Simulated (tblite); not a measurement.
Energy and gradient calculation, with input and output: C$_{2}$H$_{6}$Sn

- system: C$_{2}$H$_{6}$Sn (Sn(vinyl)H3)
- method: IPEA1-xTB, U-SCC (tblite 0.8.0)

The geometry comes from this level: GFN2-xTB.

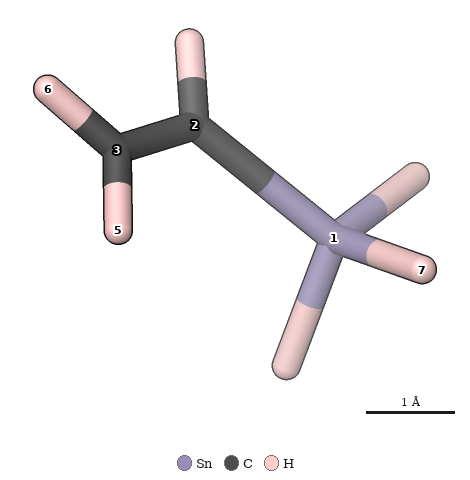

Fig. 1: The structure as given in the input (stick view, seen at a tilt; atoms are numbered from 1 in the order of the input). Sticks mark near contacts. Bond lengths as drawn: C–C 1.32 Å, C–H 1.08 Å, C–Sn 2.13 Å and H–Sn 1.66 Å.

### Summary

- outcome: converged
- total energy: −10.576748 hartree
- basis functions: 31
- largest force: 1.093 eV/Å
- HOMO: −12.17 eV
- LUMO: −6.01 eV
- dipole moment: 1.09 D
- hardware: 1 thread of Intel Xeon @ 2.70GHz, 189 GiB of memory available, shared host
- peak memory: 0.068 GiB

### The input (job.py)
```python
"""IPEA1-xTB energy and gradient"""
import json
import numpy as np
from tblite.interface import Calculator
from tblite.interface import symbols_to_numbers

symbols = list(map(str, np.loadtxt("molecule.xyz", skiprows=2, usecols=0, dtype=str, ndmin=1)))
numbers = np.array(symbols_to_numbers(symbols))
positions = np.loadtxt("molecule.xyz", skiprows=2, usecols=(1, 2, 3), ndmin=2) / 0.5291772

tb = Calculator("IPEA1-xTB", numbers, positions, charge=0, uhf=0)
tb.set("accuracy", 0.1)
tb.add("spin-polarization", 1.0)
sp = tb.singlepoint()

print(f"Total energy: {sp.get('energy'):.8f} Eh")
eps = np.atleast_2d(sp.get("orbital-energies")) * 27.211386
occ = np.atleast_2d(sp.get("orbital-occupations"))
filled = occ.sum(axis=0) if eps.shape[0] == 1 else occ[0]
homo = np.nonzero(filled > 0.5)[0].max()
print("  MO   occupation   energy/eV")
for i in range(max(0, homo - 4), min(eps.shape[1], homo + 5)):
    print(f"{i + 1:4d} {filled[i]:10.4f} {eps[0, i]:12.4f}")
mu = sp.get("dipole") * 2.541746
print(f"dipole: {np.linalg.norm(mu):.4f} D, components " + " ".join(f"{c:.4f}" for c in mu))
q = sp.get("charges")
g = sp.get("gradient")
print("atom     charge      dE/dx        dE/dy        dE/dz   (Eh/bohr)")
for i, s in enumerate(symbols):
    print(f"{s:<2}{i + 1:<3} {q[i]:9.4f} {g[i, 0]:12.7f} {g[i, 1]:12.7f} {g[i, 2]:12.7f}")
print(f"gradient norm {np.linalg.norm(g):.6f} Eh/bohr")
out = {k: np.asarray(sp.get(k)).tolist() for k in ("energy", "gradient", "charges", "dipole", "orbital-energies", "orbital-occupations")}
out.update(symbols=symbols, positions=(positions * 0.529177210903).tolist())
json.dump(out, open("results.json", "w"))
```

### File molecule.xyz
```
9

Sn    -0.177550     0.315430    -1.353330
C     -0.189020     0.299880     0.776590
C      0.369360    -0.634270     1.521100
H     -0.694430     1.126210     1.254720
H      0.885450    -1.479660     1.097460
H      0.335160    -0.595760     2.599420
H      1.363440     0.319680    -1.971640
H     -0.955450     1.663310    -1.930180
H     -0.936960    -1.014810    -1.994130
```

Launched with:
```bash
python job.py
```

### Output
```
------------------------------------------------------------
  cycle        total energy    energy error   density error
------------------------------------------------------------
      1     -10.57179825385  -1.0750962E+01   2.9084783E-01
      2     -10.57443212357  -2.6338697E-03   1.7009032E-01
      3     -10.53807733226   3.6354791E-02   6.8208227E-02
      4     -10.57533145630  -3.7254124E-02   1.3818639E-02
      5     -10.57674590968  -1.4144534E-03   7.7319830E-04
      6     -10.57674821909  -2.3094072E-06   2.3820257E-04
      7     -10.57674832235  -1.0326144E-07   8.3856607E-05
      8     -10.57674832588  -3.5293581E-09   5.2532404E-06
      9     -10.57674832609  -2.1289814E-10   1.1511171E-06
------------------------------------------------------------

 total:                                   0.007 sec
Total energy: -10.57674833 Eh
  MO   occupation   energy/eV
   5     1.0000     -14.3836
   6     1.0000     -13.5532
   7     1.0000     -13.3600
   8     1.0000     -12.2672
   9     1.0000     -12.1689
  10     0.0000      -6.0109
  11     0.0000      -5.7594
  12     0.0000      -4.3433
  13     0.0000      -3.7528
dipole: 1.0893 D, components 0.0796 -0.1518 1.0757
atom     charge      dE/dx        dE/dy        dE/dz   (Eh/bohr)
Sn1     -0.0269   -0.0010159    0.0013690    0.0195684
C 2     -0.0537    0.0070606   -0.0119180    0.0161297
C 3     -0.0431   -0.0042327    0.0071371   -0.0075235
H 4      0.0463    0.0015746   -0.0024632   -0.0081903
H 5      0.0411   -0.0022812    0.0037258   -0.0016071
H 6      0.0318   -0.0014681    0.0025130   -0.0048885
H 7      0.0010    0.0098226   -0.0000595   -0.0046804
H 8      0.0024   -0.0047402    0.0081711   -0.0040196
H 9      0.0010   -0.0047197   -0.0084753   -0.0047886
gradient norm 0.037866 Eh/bohr
```

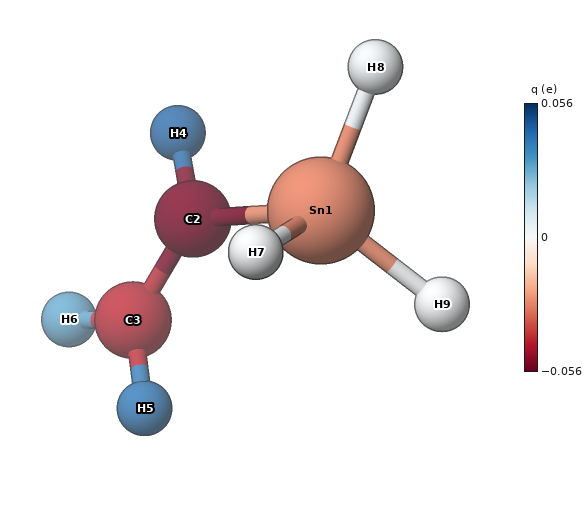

Fig. 2: Mulliken charges, as the colour of each atom (ball-and-stick view, seen at a tilt; atoms are numbered from 1 in the order of the input). By element: Sn −0.03, C −0.05 to −0.04 and H 0.00 to +0.05 e.

The tblite run behind this (9 atoms in its input) took 0.18 s (wall time) on one thread of Intel Xeon at 2.7 GHz. The machine was shared with other jobs.
